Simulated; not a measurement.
Consider AlCrBN₂.

The calculation's input:

```
crystal:
  lattice:
    - [4.7279424832, 0.0, 0.0]
    - [-2.3639712416, 4.0945182981, 0.0]
    - [0.0, 0.0, 4.6807611096]
  atoms:
    - { symbol: Al, position: [0.6666666667, 0.3333333333, 0.5] }
    - { symbol: Cr, position: [0.3333333333, 0.6666666667, 0.5], spin: 1.34 }
    - { symbol: B, position: [0.6666666667, 0.3333333333, 0.0] }
    - { symbol: "N", position: [0.3333333333, 0.6666666667, 0.127667756] }
    - { symbol: "N", position: [0.3333333333, 0.6666666667, 0.872332244] }
basis:
  ecutwfc: 420
kpoints:
  mp_grid: { grid: [12, 12, 8] }
hamiltonian:
  xc: pbe
scf:
  occupations: { method: gaussian, width: 0.1 }
output:
  forces: true
  stress: true
  eigenvalues: true
  populations: true
  write_density: true
  write_potential: true
  elf: true
  volumetric_format: npy
magnetization:
  spin_polarized: true
relax:
  adjacent_minimum: "off"
  f_tol: 0.01
  max_steps: 80
  cell: { stress_tol: 0.05 }
```

Launched as:

```sh
dft run input.yaml --threads 1 --pin off --max-ram 2560MiB --backend cpu --events-out ev --progress --plain --runs-dir out
```

Below, planes, directions and counts refer to the conventional cell (a = 4.74 Å, b = 4.74 Å, c = 4.69 Å, α = 90.00°, β = 90.00°, γ = 120.00°).

The fields are those of the relaxed geometry.

Space group P-6m2; a structure generated by program, which may or may not match a known phase; spin-polarised.

All numbers below come from an electronic-structure code, DFT PBE, scalar-relativistic, plane waves, PAW.

**What will maps of the valence pseudo-density, electron localisation function and spin density show?**

N–N (1.19 Å): ρ is about 3.6 e/Å³ halfway; the ELF peaks at about 0.90 between the atoms.
Cr–N (1.75 Å): the density is about 1.1 e/Å³ at the midpoint; the ELF peaks at about 0.85 in the valence shell of N, 0.5 Å from its nucleus, and is about 0.20 at the midpoint (no localised pair shows between them).
Al–B (2.35 Å): ρ at the midpoint is about 0.36 e/Å³; the ELF peaks at about 1 in the valence shell of B, 0.9 Å from its nucleus, and is about 0.90 at the midpoint.
The largest spin moments sit on Cr: +1.4 μB in one cell of 5 atoms, with smaller moments on B (up to −0.05 μB): parallel main moments, as they must be, since the calculation's own cell holds one magnetic site. The cell of the calculation (5 atoms) carries 1.6 μB of net spin moment.

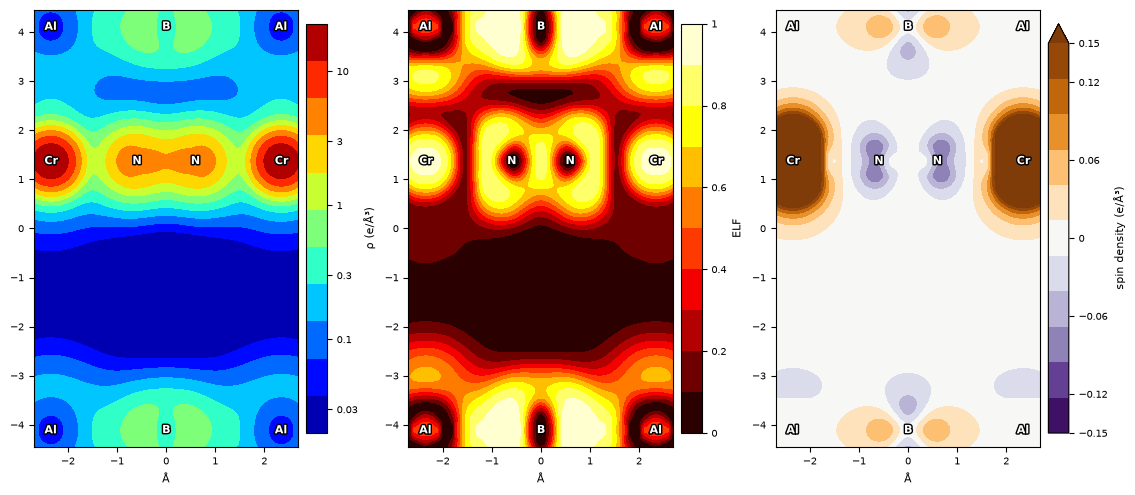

Computed valence pseudo-density, electron localisation function and spin density on the (110) plane of the conventional cell, in this order. 

The density is the valence pseudo-density of a PAW calculation; it isn't the true density close to the nuclei.

The PBE cell relaxation behind this (5 atoms in its input) took 2 min of wall time on one thread of AMD EPYC 9R45 (Zen 5), with a peak memory of 0.65 GiB. The host was shared, so the time is rough. The program was a development build.
